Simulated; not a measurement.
# C2H4InN (SMILES [CH3][InH][C]#N): what the fields show

Input

```
crystal:
  periodic: [false, false, false]
  atoms:
    - {symbol: C, position_ang: [-0.830804, 1.030880, -0.483845]}
    - {symbol: In, position_ang: [-0.108536, -0.566543, 0.727227]}
    - {symbol: C, position_ang: [1.775339, -1.343223, 0.045878]}
    - {symbol: N, position_ang: [2.787786, -1.743867, -0.338292]}
    - {symbol: H, position_ang: [-0.081077, 1.823371, -0.512060]}
    - {symbol: H, position_ang: [-1.770630, 1.432594, -0.108914]}
    - {symbol: H, position_ang: [-0.972739, 0.667115, -1.503100]}
    - {symbol: H, position_ang: [-0.707339, -1.357326, 2.117306]}
basis:
  gaussian: {orbitals: def2-TZVPP}
hamiltonian: {xc: pbe0, dispersion: d4}
output: {orbitals: {seedname: orbitals}}
```

Command:

```sh
dft run in.yaml --threads 2 --pin off --events-out ev --progress --plain --max-ram 32768MiB --backend cpu
```

Geometry: PBE0-D4/def2-TZVP; core potentials replace the inner electrons of In.

The calculation used RKS PBE0-D4/def2-TZVPP.

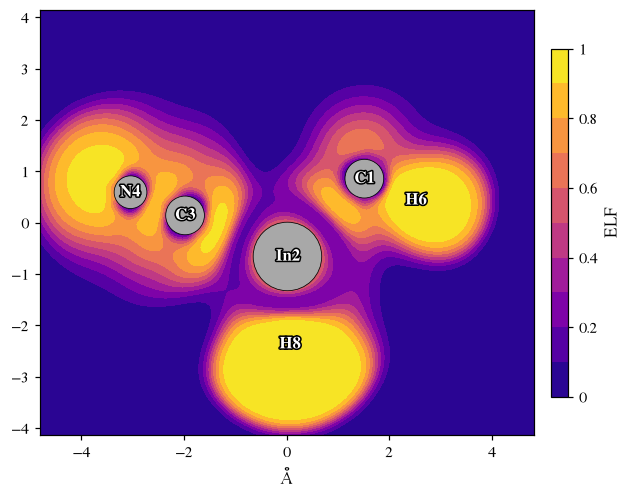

Figure 1. Electron localisation function on the plane of atoms C3, In2 and H8. Grey discs cover the atomic cores.

What do the fields say about this system?

Answer. The plane passes through C, In, N and H nuclei. C–N (1.15 Å): the ELF peaks at about 0.90 between the atoms: a multiple bond. C–In (2.13 Å): the ELF peaks at about 0.90 in the valence shell of C, 0.7 Å from its nucleus, and drops to about 0.20 between the two atoms. C–H (1.09 Å): the ELF climbs to about 1 towards the hydrogen, as it does in any bond to H: an ordinary covalent bond to hydrogen. In–H (1.71 Å): the ELF climbs to about 1 towards the hydrogen. The ELF also peaks beside N4, away from the bonds: lone-pair regions.

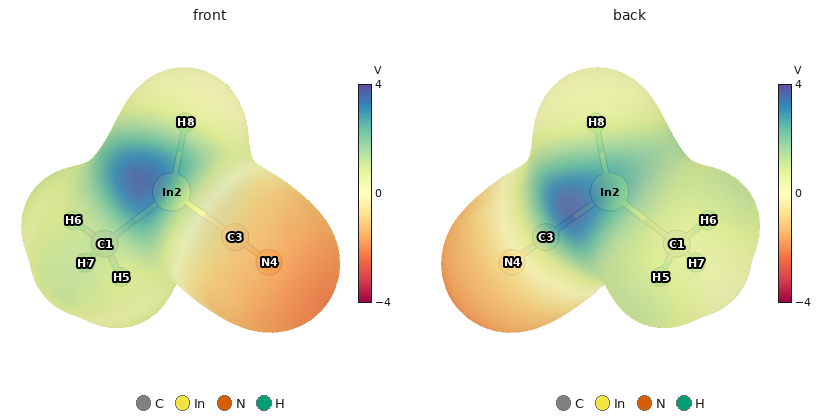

Figure 2. The molecular electrostatic potential painted on the density surface at 0.002 e/bohr³, seen from the front and from behind; red is negative and blue positive.

Where is the surface potential most negative and most positive?

Answer. The most negative region (about −2.1 V, or −48 kcal/mol for a unit charge) lies over N4, the most positive (about +3.6 V, or +83 kcal/mol for a unit charge) over In2. N4 is a likely acceptor of a hydrogen bond.

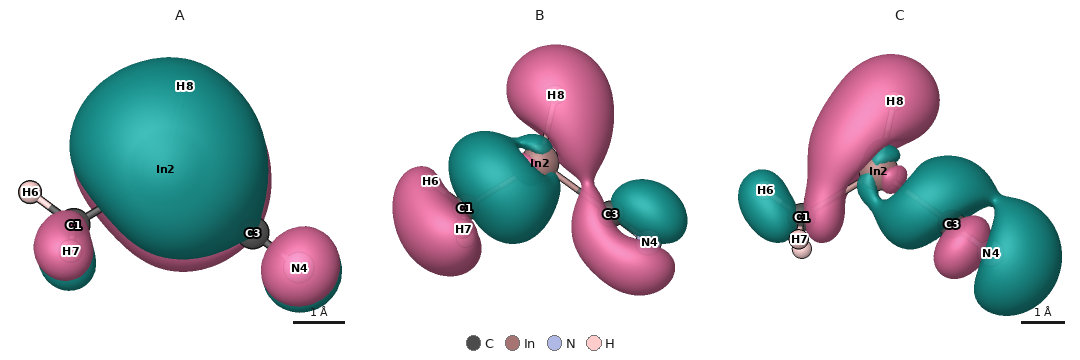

Figure 3. Three frontier orbitals at ±0.06 Å⁻³ᐟ² (teal and pink are the two phases), in no order.

Order the three orbitals by energy and name them.

Answer. C is the HOMO−1 (−9.09 eV). Its weight (Hirshfeld) is mainly on N4 (about 40 %), C3 (about 25 %), In2 (about 20 %) and H8 (about 10 %). B is the HOMO (−8.47 eV). Its weight (Hirshfeld) is mainly on C1 (about 35 %), In2 (about 25 %), H8 (about 15 %), N4 (about 10 %) and C3 (about 5 %). A is the LUMO (−2.23 eV). Its weight (Hirshfeld) is mainly on In2 (about 75 %), C3 (about 10 %) and N4 (about 5 %).

What is the HOMO–LUMO gap?

Answer. 6.24 eV between the orbital energies.

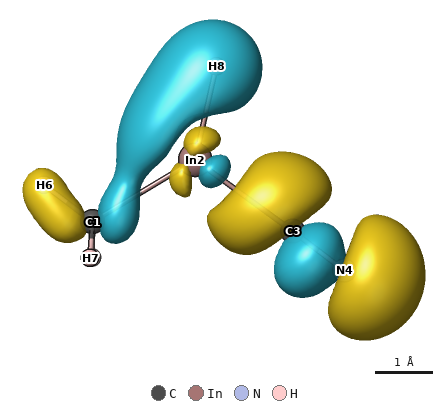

Figure 4. The HOMO−1 at ±0.1 Å⁻³ᐟ² (yellow and cyan are the two phases), seen across its widest extent.

Describe this orbital and give its energy.

Answer. Its weight (Hirshfeld) is mainly on N4 (about 40 %), C3 (about 25 %), In2 (about 20 %) and H8 (about 10 %). Its energy is −9.09 eV.

Time and hardware: the PBE0-D4/def2-TZVPP single point behind this (8 atoms in its input) took 2.8 s on 2 threads of AMD EPYC 7R13. The host was shared, and the program was a development build.
